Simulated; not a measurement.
# Frequency calculation, with input and output: C5H12Si

C5H12Si, SMILES C=C[Si](C)(C)C, computed with HF/6-31G*, RHF.

The geometry was optimised with HF/6-31G*. Figures and captions count atoms from 1; the log counts them from 0 in places.

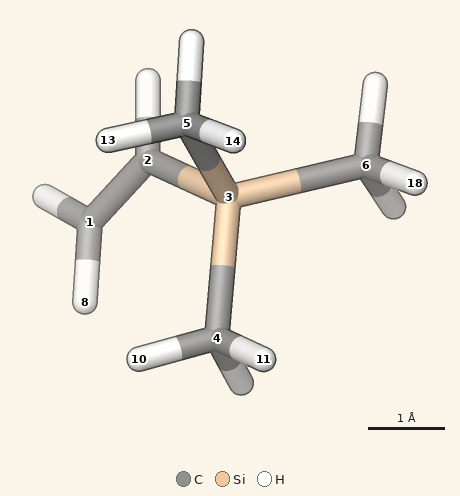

The input geometry (stick view, seen at a tilt; atoms are numbered from 1 in the order of the input).

## Key numbers

| quantity | value |
| --- | --- |
| outcome | converged |
| total energy | −485.254164 hartree |
| basis functions | 118 |
| largest force | 0.001 eV/Å |
| zero-point energy | 0.163854 hartree |
| dipole moment | 0.10 D |
| wavenumbers, lowest and highest | 79 and 3384 cm⁻¹ |
| hardware | 1 thread of Intel Xeon (Granite Rapids), 32 GiB of memory available, shared host |
| wall time | 4.5 min |
| peak memory | 0.29 GiB |

## Input file
```yaml
basis:
  gaussian: {orbitals: "6-31G*"}
crystal:
  periodic: [false, false, false]
  atoms:
    - {symbol: C, position_ang: [-2.492330, -0.558466, 0.432803]}
    - {symbol: C, position_ang: [-1.622431, 0.037400, -0.369974]}
    - {symbol: Si, position_ang: [0.242788, 0.095683, -0.109319]}
    - {symbol: C, position_ang: [0.713951, -0.823533, 1.475029]}
    - {symbol: C, position_ang: [0.793089, 1.902768, 0.015220]}
    - {symbol: C, position_ang: [1.099530, -0.710855, -1.592355]}
    - {symbol: H, position_ang: [-3.552167, -0.561469, 0.235370]}
    - {symbol: H, position_ang: [-2.189323, -1.073872, 1.328724]}
    - {symbol: H, position_ang: [-2.022842, 0.530020, -1.246901]}
    - {symbol: H, position_ang: [0.249467, -0.382206, 2.352870]}
    - {symbol: H, position_ang: [1.790221, -0.791148, 1.627152]}
    - {symbol: H, position_ang: [0.423583, -1.870157, 1.437826]}
    - {symbol: H, position_ang: [0.332959, 2.399300, 0.865557]}
    - {symbol: H, position_ang: [1.871514, 1.980138, 0.133111]}
    - {symbol: H, position_ang: [0.522890, 2.464381, -0.875870]}
    - {symbol: H, position_ang: [0.820336, -1.756671, -1.690607]}
    - {symbol: H, position_ang: [0.836822, -0.214265, -2.523397]}
    - {symbol: H, position_ang: [2.181905, -0.667027, -1.495247]}
hamiltonian: {xc: hf}
phonons: {temperatures: {t_min: 298.15, t_max: 298.15, t_step: 1}}
```

Run as:
```bash
dft run run.yaml --threads 1 --pin off --max-ram 3480MiB --events-out events.jsonl --progress --plain --runs-dir runs
```

## What the program printed
```
Functional definition: HF
  name "HF"
  exchange = exact_x
  correlation = 0
1408 factors; integrals over basis functions are off by at most 4.1e-4 eV
mean field evaluation 1: about -13200.6114 eV, gradient 3.7e1 eV
mean field evaluation 2: about -13200.6951 eV, gradient 3.7e1 eV
mean field evaluation 4: about -13204.4011 eV, gradient 3.2e0 eV
mean field evaluation 8: about -13204.4384 eV, gradient 1.7e-1 eV
mean field -13204.43848884 eV, -485.2541641751 hartree, gradient 1.8e-5 eV, S^2 0.000000; 0 other end points of the search recorded, 0 dependent functions left out
the calculation of the forces begins
reference -13204.43848884 eV, -485.2541641751 hartree; 28, 28 occupied and 90, 90 virtual orbitals, 1408 factors
these checks for a lower state are left out or cut short: stability, starts, cluster_reference, orbital_swaps, neighbouring_geometries, increment
1408 factors; integrals over basis functions are off by at most 4.1e-4 eV
mean field evaluation 16: about -13204.4382 eV, gradient 4.7e-4 eV
mean field -13204.43824212 eV, -485.2541551083 hartree, gradient 4.4e-6 eV, S^2 0.000000; 0 other end points of the search recorded, 0 dependent functions left out
[... from here on the field's lines of each further geometry are left out, up to the last ...]
the calculation of the forces begins
reference -13204.43847353 eV, -485.2541636125 hartree; 28, 28 occupied and 90, 90 virtual orbitals, 1408 factors
these checks for a lower state are left out or cut short: stability, starts, cluster_reference, orbital_swaps, neighbouring_geometries, increment
1408 factors; integrals over basis functions are off by at most 4.1e-4 eV
mean field -13204.43847306 eV, -485.2541635950 hartree, gradient 2.3e-6 eV, S^2 0.000000; 0 other end points of the search recorded, 0 dependent functions left out
the calculation of the forces begins
reference -13204.43847306 eV, -485.2541635950 hartree; 28, 28 occupied and 90, 90 virtual orbitals, 1408 factors
Total energy: -13204.43848884 eV, -485.2541641751 hartree
Atom 0 at    -2.492330    -0.558466     0.432803 Å, force     0.000005     0.000055     0.000117 eV/Å
Atom 1 at    -1.622431     0.037400    -0.369974 Å, force    -0.000336     0.000338    -0.000058 eV/Å
Atom 2 at     0.242788     0.095683    -0.109319 Å, force    -0.000242     0.000296     0.000417 eV/Å
Atom 3 at     0.713951    -0.823533     1.475029 Å, force     0.000316    -0.000097     0.000045 eV/Å
Atom 4 at     0.793089     1.902768     0.015220 Å, force     0.000186     0.000058    -0.000072 eV/Å
Atom 5 at     1.099530    -0.710855    -1.592355 Å, force    -0.000190     0.000050    -0.000122 eV/Å
Atom 6 at    -3.552167    -0.561469     0.235370 Å, force     0.000103     0.000463     0.000198 eV/Å
Atom 7 at    -2.189323    -1.073872     1.328724 Å, force     0.000198    -0.000578    -0.000212 eV/Å
Atom 8 at    -2.022842     0.530020    -1.246901 Å, force     0.000276    -0.000497    -0.000471 eV/Å
Atom 9 at     0.249467    -0.382206     2.352870 Å, force     0.000008     0.000058     0.000036 eV/Å
Atom 10 at     1.790221    -0.791148     1.627152 Å, force    -0.000123    -0.000067     0.000152 eV/Å
Atom 11 at     0.423583    -1.870157     1.437826 Å, force     0.000041    -0.000061    -0.000050 eV/Å
Atom 12 at     0.332959     2.399300     0.865557 Å, force    -0.000064     0.000010    -0.000178 eV/Å
Atom 13 at     1.871514     1.980138     0.133111 Å, force     0.000003    -0.000059    -0.000015 eV/Å
Atom 14 at     0.522890     2.464381    -0.875870 Å, force    -0.000078     0.000030     0.000142 eV/Å
Atom 15 at     0.820336    -1.756671    -1.690607 Å, force    -0.000022     0.000072    -0.000030 eV/Å
Atom 16 at     0.836822    -0.214265    -2.523397 Å, force     0.000010    -0.000085     0.000000 eV/Å
Atom 17 at     2.181905    -0.667027    -1.495247 Å, force    -0.000090     0.000015     0.000101 eV/Å
Dipole moment:    -0.013711    -0.008670     0.011439 e Å
Vibrations: 79.20 154.94 164.25 177.53 177.55 183.11 215.40 237.38 241.97 382.62 570.12 605.47 714.51 731.84 734.14 753.69 839.90 849.84 942.95 944.53 966.42 1113.09 1115.74 1153.41 1417.52 1450.45 1450.65 1459.39 1578.00 1599.73 1601.89 1604.05 1611.38 1611.84 1619.68 1817.48 3184.19 3185.31 3188.79 3247.29 3249.63 3252.50 3254.31 3255.81 3258.72 3275.70 3315.24 3384.37 cm⁻¹, zero-point energy 4.458691 eV
```

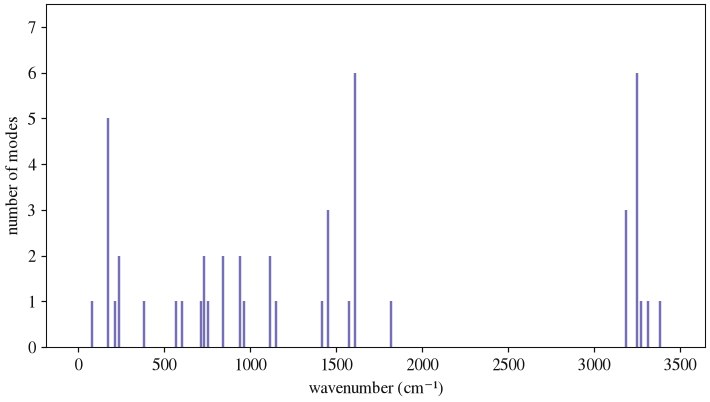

Harmonic vibrational wavenumbers from the force constants; neighbouring modes closer than 15 cm⁻¹ are counted in one stick. 48 modes from 79 to 3384 cm⁻¹, none imaginary.
